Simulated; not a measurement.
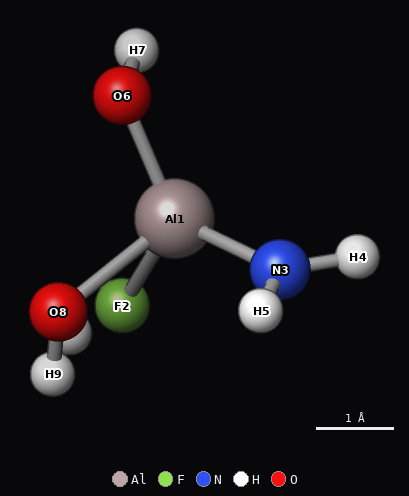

Figure 1. The structure as given in the input (ball-and-stick view, seen at a tilt; atoms are numbered from 1 in the order of the input). Sticks mark near contacts. Bond lengths as drawn: Al–F 2.04 Å, Al–N 1.92 Å, Al–O 1.78 to 2.08 Å, H–N 1.06 Å and H–O 1.01 Å.

## Geometry relaxation of AlNH$_{5}$O$_{2}$F (part 1 of 2)

The run: geometry relaxation of AlNH$_{5}$O$_{2}$F. Method and program: RKS r2SCANh/def2-SVP.

The input holds or restrains some coordinates. It belongs to a series of runs on one base structure; here: pulled along the bonds that form and break, towards end B. Figures and captions count atoms from 1; the log counts them from 0 in places.

## Input file
```yaml
crystal:
  periodic: [false, false, false]
  atoms:
    - { symbol: Al, position_ang: [0.0, 0.0, 0.0] }
    - { symbol: F, position_ang: [0.0, 0.0, 2.04] }
    - { symbol: "N", position_ang: [1.6627, 0.0, -0.96] }
    - { symbol: H, position_ang: [2.1293, -0.9179, -1.2118] }
    - { symbol: H, position_ang: [2.1141, 0.9179, -1.2382] }
    - { symbol: O, position_ang: [-1.5415, 0.0, -0.89] }
    - { symbol: H, position_ang: [-2.0512, -0.8467, -0.6815] }
    - { symbol: O, position_ang: [0.0932, 1.9717, 0.6559] }
    - { symbol: H, position_ang: [0.4919, 2.0, 1.5834] }
    - { symbol: H, position_ang: [0.0564, 1.1931, 1.752] }
basis:
  gaussian: { orbitals: def2-SVP }
hamiltonian:
  xc: r2scanh
relax:
  f_tol: 0.15
  max_steps: 25
  restrain:
    - { distance: [0, 7], at: 1.78, k: 30.0 }
    - { distance: [9, 1], at: 0.92, k: 30.0 }
    - { distance: [0, 1], at: 2.89, k: 30.0 }
    - { distance: [9, 7], at: 2.21, k: 30.0 }
output:
  orbitals: {}
```

Command:
```bash
dft run input.yaml --threads 4 --pin off --max-ram 5120MiB --backend cpu --events-out ev --progress --plain --runs-dir out
```

## Log
```
The last accepted step is kept in [file] (removed where the run ends without a failure and the disk answers)
Engine: dft, aarch64-unknown-linux-gnu
Functional definition: r2SCANh
  parameter a = 0.1
  parameter k0 = 0.174
  parameter k1 = 0.065
  parameter a1 = 4.9479
  exchange = (1 - a)*r2scan_x(k0 = k0, k1 = k1, a1 = a1) + a*exact_x
  correlation = r2scan_c
1017 factors; integrals over basis functions are off by at most 3.8e-4 eV
mean field evaluation 1: about -14952.6650 eV, gradient 8.6e1 eV
mean field evaluation 2: about -14903.4102 eV, gradient 1.6e2 eV
mean field evaluation 4: about -14966.3848 eV, gradient 1.3e1 eV
mean field evaluation 8: about -14966.6749 eV, gradient 3.1e-1 eV
mean field evaluation 16: about -14966.6878 eV, gradient 2.7e-5 eV
mean field -14966.68778884 eV, -550.0156314544 hartree, gradient 2.7e-5 eV, S^2 0.000000; 0 other end points of the search recorded, 0 dependent functions left out
the calculation of the forces begins
reference -14966.68779974 eV, -550.0156318552 hartree; 25, 25 occupied and 74, 74 virtual orbitals, 1017 factors
relax step   1: F+E_penalty+E_count = -14966.68778884 eV  Δ(F+E_penalty+E_count) = +0.000e0 eV  max|allowed force component| = 3.603e0 eV/Å  E_restraint = 24.84033557 eV  max|allowed force component, restraints' pulls added| = 2.743e1 eV/Å  Δτ_max = 0.0000 Å  (28 SCF iters, accepted)
  distance Al 0 - O 7 = 2.0800 Å
  distance H 9 - F 1 = 1.2287 Å
  distance Al 0 - F 1 = 2.0400 Å
  distance H 9 - O 7 = 1.3450 Å
these checks for a lower state are left out or cut short: starts, cluster_reference, orbital_swaps, neighbouring_geometries, increment
1017 factors; integrals over basis functions are off by at most 6.6e-4 eV
mean field -14967.42278973 eV, -550.0426422392 hartree, gradient 4.4e-5 eV, S^2 0.000000; 0 other end points of the search recorded, 0 dependent functions left out
[... from here on the field's lines of each further geometry are left out, up to the last ...]
relax step   2: F+E_penalty+E_count = -14967.42278973 eV  Δ(F+E_penalty+E_count) = -7.350e-1 eV  max|allowed force component| = 3.623e0 eV/Å  E_restraint = 11.12306093 eV  max|allowed force component, restraints' pulls added| = 1.797e1 eV/Å  Δτ_max = 0.1900 Å  (32 SCF iters, accepted)
relax step   3: F+E_penalty+E_count = -14968.07000001 eV  Δ(F+E_penalty+E_count) = -6.472e-1 eV  max|allowed force component| = 4.124e0 eV/Å  E_restraint = 3.18355693 eV  max|allowed force component, restraints' pulls added| = 8.820e0 eV/Å  Δτ_max = 0.1948 Å  (30 SCF iters, accepted)
relax step   4: F+E_penalty+E_count = -14968.76487199 eV  Δ(F+E_penalty+E_count) = -6.949e-1 eV  max|allowed force component| = 1.559e0 eV/Å  E_restraint = 0.12657277 eV  max|allowed force component, restraints' pulls added| = 2.238e0 eV/Å  Δτ_max = 0.1948 Å  (29 SCF iters, accepted)
relax step   5: F+E_penalty+E_count = -14969.07293159 eV  Δ(F+E_penalty+E_count) = -3.081e-1 eV  max|allowed force component| = 1.641e0 eV/Å  E_restraint = 0.01831197 eV  max|allowed force component, restraints' pulls added| = 1.965e0 eV/Å  Δτ_max = 0.1947 Å  (29 SCF iters, accepted)
relax step   6: F+E_penalty+E_count = -14969.24770074 eV  Δ(F+E_penalty+E_count) = -1.748e-1 eV  max|allowed force component| = 1.171e0 eV/Å  E_restraint = 0.01321402 eV  max|allowed force component, restraints' pulls added| = 1.436e0 eV/Å  Δτ_max = 0.1999 Å  (27 SCF iters, accepted)
relax step   7: F+E_penalty+E_count = -14969.36367986 eV  Δ(F+E_penalty+E_count) = -1.160e-1 eV  max|allowed force component| = 1.271e0 eV/Å  E_restraint = 0.03476018 eV  max|allowed force component, restraints' pulls added| = 2.288e0 eV/Å  Δτ_max = 0.1912 Å  (28 SCF iters, accepted)
relax step   8: F+E_penalty+E_count = -14969.50333143 eV  Δ(F+E_penalty+E_count) = -1.397e-1 eV  max|allowed force component| = 7.929e-1 eV/Å  E_restraint = 0.01264115 eV  max|allowed force component, restraints' pulls added| = 4.083e-1 eV/Å  Δτ_max = 0.2000 Å  (27 SCF iters, accepted)
relax step   9: F+E_penalty+E_count = -14969.56113119 eV  Δ(F+E_penalty+E_count) = -5.780e-2 eV  max|allowed force component| = 8.641e-1 eV/Å  E_restraint = 0.01471711 eV  max|allowed force component, restraints' pulls added| = 1.409e-1 eV/Å  Δτ_max = 0.2000 Å  (28 SCF iters, accepted)
relax step  10: F+E_penalty+E_count = -14969.52313782 eV  Δ(F+E_penalty+E_count) = +3.799e-2 eV  max|allowed force component| = 1.609e0 eV/Å  E_restraint = 0.01249450 eV  max|allowed force component, restraints' pulls added| = 1.609e0 eV/Å  Δτ_max = 0.1980 Å  (28 SCF iters, rejected (line search))
relax step  11: F+E_penalty+E_count = -14969.57222656 eV  Δ(F+E_penalty+E_count) = -1.110e-2 eV  max|allowed force component| = 6.610e-1 eV/Å  E_restraint = 0.01366068 eV  max|allowed force component, restraints' pulls added| = 4.929e-1 eV/Å  Δτ_max = 0.0963 Å  (27 SCF iters, accepted)
the calculation of the forces begins
reference -14969.58417639 eV, -550.1220717339 hartree; 25, 25 occupied and 74, 74 virtual orbitals, 1017 factors
relax step  12: F+E_penalty+E_count = -14969.58416556 eV  Δ(F+E_penalty+E_count) = -1.194e-2 eV  max|allowed force component| = 8.252e-1 eV/Å  E_restraint = 0.01361734 eV  max|allowed force component, restraints' pulls added| = 1.232e-1 eV/Å  Δτ_max = 0.0994 Å  (24 SCF iters, accepted)
  distance Al 0 - O 7 = 1.7541 Å
  distance H 9 - F 1 = 0.9272 Å
  distance Al 0 - F 1 = 2.8813 Å
  distance H 9 - O 7 = 2.1995 Å
1017 factors; integrals over basis functions are off by at most 3.3e-4 eV
mean field evaluation 96: about -14969.5706 eV, gradient 1.0e0 eV
```

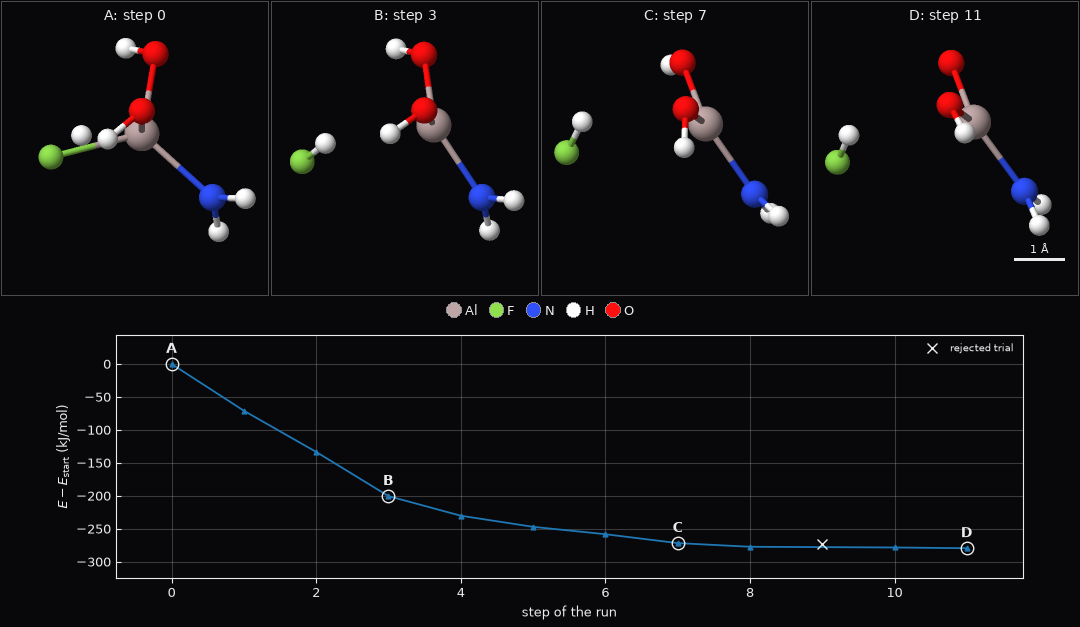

Figure 2. Frames of the restrained relaxation (ball-and-stick view, seen at a tilt) above the curves, on which the letters mark them (the first geometry is step 0 here and step 1 in the log).

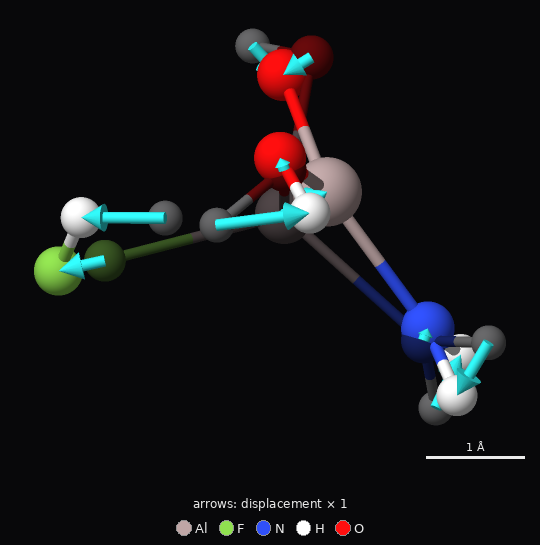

Figure 3. Start (faint) and end (solid) with the displacements as teal arrows, at true length (ball-and-stick view, seen at a tilt). The two geometries are laid on each other by the best rigid fit. The energy falls by 279.5 kJ/mol in 11 geometry steps. The largest force component goes from 3.6 to 0.83 eV/Å. The line search rejected the trial step at point 9 (counted from 0) and went back. The atom that moves furthest after the best rigid fit is H9 (0.99 Å). By element the largest moves are H 0.99 Å, Al 0.64 Å, F 0.49 Å, O 0.34 Å, N 0.13 Å. Distances before and after: Al1–F2 2.040 → 2.881 Å, Al1–O8 2.080 → 1.754 Å, F2–H10 1.229 → 0.927 Å, Al1–N3 1.920 → 1.765 Å. New bonds form: F2–H10 (1.23 → 0.93 Å). Bonds break: Al1–F2 (2.04 → 2.88 Å). Among the angles that change: N3–Al1–O8 96.8° → 120.3°, Al1–O6–H7 109.5° → 129.3°, O6–Al1–O8 101.3° → 113.8°. (Atoms are counted from 1 in the order of the input.)

```
mean field -14969.58416556 eV, -550.1220713359 hartree, gradient 8.9e-5 eV, S^2 0.000000; 1 other end points of the search recorded, 0 dependent functions left out
the calculation of the forces begins
reference -14969.58417639 eV, -550.1220717339 hartree; 25, 25 occupied and 74, 74 virtual orbitals, 1017 factors
Total energy: -14969.58417639 eV, -550.1220717339 hartree
Atom 0 at     0.041386     0.561847    -0.299044 Å, force    -0.048497     0.618436     0.668582 eV/Å
Atom 1 at    -0.081881    -0.156669     2.488495 Å, force     0.059969    -0.099179    -0.223578 eV/Å
Atom 2 at     1.563579     0.031495    -1.018577 Å, force     0.028100     0.026225     0.024049 eV/Å
Atom 3 at     1.690114    -0.791457    -1.594216 Å, force    -0.006002     0.002845    -0.001741 eV/Å
Atom 4 at     2.460476     0.478954    -0.871421 Å, force    -0.020098    -0.033393    -0.001391 eV/Å
Atom 5 at    -1.473386    -0.130504    -0.585182 Å, force    -0.013282    -0.032128    -0.020580 eV/Å
Atom 6 at    -1.688331    -0.998728    -0.921107 Å, force     0.003539     0.028023     0.005745 eV/Å
Atom 7 at    -0.019600     2.030966     0.657450 Å, force     0.108038    -0.825213    -0.147282 eV/Å
Atom 8 at     0.777072     2.554591     0.781494 Å, force    -0.119145    -0.033548    -0.031020 eV/Å
Atom 9 at    -0.314530     0.737605     2.411908 Å, force     0.007378     0.347931    -0.272783 eV/Å
Dipole moment:     0.498313    -0.030300    -0.256043 e Å
```

## Trajectory as extended XYZ (Å, eV, eV/Å), 12 frames, from step=1 to step=12
```
10
Properties=species:S:1:pos:R:3:forces:R:3 step=1 energy=-14966.68779
Al    0.0000    0.0000    0.0000    1.5217   3.6026  -0.8574
F     0.0000    0.0000    2.0400    0.0003   0.2067  -1.5798
N     1.6627    0.0000   -0.9600   -1.2028  -1.1084   1.0143
H     2.1293   -0.9179   -1.2118   -0.3791   2.1337   0.1061
H     2.1141    0.9179   -1.2382   -0.5951  -1.9466   0.5208
O    -1.5415    0.0000   -0.8900    0.2717  -2.7127   1.8891
H    -2.0512   -0.8467   -0.6815    0.6878   1.8341  -0.6609
O     0.0932    1.9717    0.6559    0.0095  -2.1869   2.1512
H     0.4919    2.0000    1.5834    1.8768   3.5975  -1.6791
H     0.0564    1.1931    1.7520   -2.1909  -3.4199  -0.9043
10
Properties=species:S:1:pos:R:3:forces:R:3 step=2 energy=-14967.42279
Al    0.0189    0.1094   -0.1294    1.0100   3.6231  -0.3324
F     0.0017    0.0161    2.1922    0.0346   1.7346  -1.5516
N     1.6621   -0.0053   -0.9604   -0.9536  -0.8268   0.6471
H     2.1274   -0.9012   -1.2118   -0.1650   1.4773  -0.0403
H     2.1113    0.8978   -1.2340   -0.2999  -1.4436   0.3874
O    -1.5524   -0.0143   -0.8901    0.4504  -1.7982   1.3065
H    -2.0465   -0.8402   -0.6821    0.2736   1.0194  -0.4536
O     0.1075    1.9753    0.5512    0.6205  -2.2820   3.2378
H     0.4936    2.0251    1.5336   -0.0059   1.6219  -3.4278
H     0.0313    1.0554    1.8806   -0.9647  -3.1259   0.2269
```

Cost: the r2SCANh/def2-SVP relaxation behind this (10 atoms in its input) took 27 s on 4 threads of Arm Neoverse V2, with a peak memory of 0.22 GiB. The host was shared, and the program was a development build.
